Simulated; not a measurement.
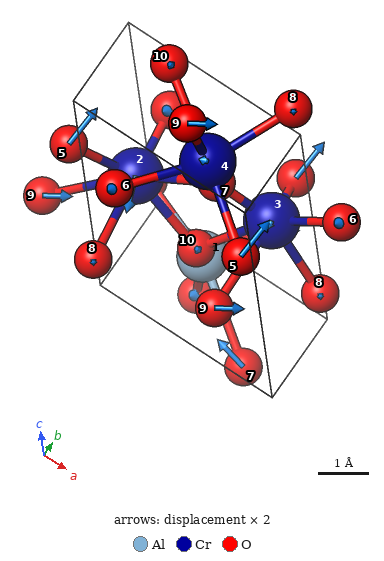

This is a relaxation of a crystal of AlCr3O6 (a generated structure, set up in P1) (coarse preliminary run). The starting structure is drawn; blue arrows show the displacements (the part carried along by the change of the cell is left out), 2 times their true length.

The picture is a ball-and-stick view of the cell of the calculation, reduced to other axes, seen slightly off an axis. Lengths and directions refer to the drawn axes.

Theory: DFT PBE, scalar-relativistic, plane waves, PAW.

Input file:
```yaml
crystal:
  lattice:
    - [-2.5314082083, 4.3232865463, -0.0379554934]
    - [-4.9958215076, 0.0386795288, -0.0445089576]
    - [-2.4688228743, 1.4375920297, 4.5141997966]
  atoms:
    - { symbol: Al, position: [0.6121684877, 0.6924635211, 0.0979356548] }
    - { symbol: Cr, position: [0.8389728912, 0.7669879711, 0.5231826592], spin: 2.7 }
    - { symbol: Cr, position: [0.1450979415, 0.1347939803, 0.5656112774], spin: 2.64 }
    - { symbol: Cr, position: [0.3289303746, 0.3514748849, 0.943968052], spin: 2.66 }
    - { symbol: O, position: [0.1068020443, 0.8083884186, 0.6638646412] }
    - { symbol: O, position: [0.745291739, 0.4234465172, 0.7524666644] }
    - { symbol: O, position: [0.3786922422, 0.1016439632, 0.7150866609] }
    - { symbol: O, position: [0.9385427806, 0.2547024336, 0.2594958052] }
    - { symbol: O, position: [0.3429047308, 0.5291632965, 0.2229091086] }
    - { symbol: O, position: [0.5625967685, 0.9369350136, 0.2554794758] }
basis:
  ecutwfc: 420
kpoints:
  mp_grid: { grid: [4, 4, 4] }
hamiltonian:
  xc: pbe
scf:
  occupations: { method: gaussian, width: 0.1 }
  lower_state_search: "off"
output:
  forces: true
  stress: true
  eigenvalues: true
  populations: true
magnetization:
  spin_polarized: true
relax:
  adjacent_minimum: "off"
  f_tol: 0.025
  max_steps: 60
  cell: { stress_tol: 0.25 }
```

Command:
```bash
dft run input.yaml --threads 4 --pin off --max-ram 8192MiB --backend cpu --events-out ev --progress --plain --runs-dir out
```

**What did the optimiser do to the structure, and how much energy did it gain?**

Over 6 accepted moves (7 points after the start) the energy falls by 691 meV per atom. The largest force component goes from 9.6 to 0.0036 eV/Å. The pressure goes from 26.05 to −0.06 GPa. At 1 point the geometry stayed and the basis and grid were re-selected for the new cell (energy shift of 0.4 meV per atom at most each time). O5 moves most relative to the cell: 0.48 Å roughly along [2 3 2]. By element the largest moves are O 0.48 Å, Cr 0.42 Å, Al 0.32 Å. Cell: a 4.943 → 4.973 Å (+0.6 %), b 4.996 → 4.976 Å (−0.4 %), c 5.342 → 5.339 Å (−0.1 %), α 117.2° → 117.8°, β 90.2° → 90.0°, γ 119.5° → 120.0°. Volume −1.2 %. Some distances before and after: Al1–O5 2.611 → 2.003 Å, Al1–O6 2.424 → 2.001 Å, Cr3–O5 1.555 → 1.968 Å, Al1–O7 2.379 → 2.001 Å. New bonds form: Al1–O5 (2.61 → 2.00 Å). Bond angles that change, for instance: O5–Cr2–O6 110.3° → 79.2°, Cr2–O5–Cr3 121.9° → 93.7°, Al1–O9–Cr4 118.5° → 95.7°. The space group (tolerance 0.01 Å) goes from P1 (No. 1) to R3 (No. 146).

Cost: the PBE cell relaxation behind this (10 atoms in its input) needed 2.5 min of wall time on 4 threads of Intel Xeon at 2.7 GHz, with a peak memory of 0.67 GiB. The host was shared, so the time is rough. The program was a development build.
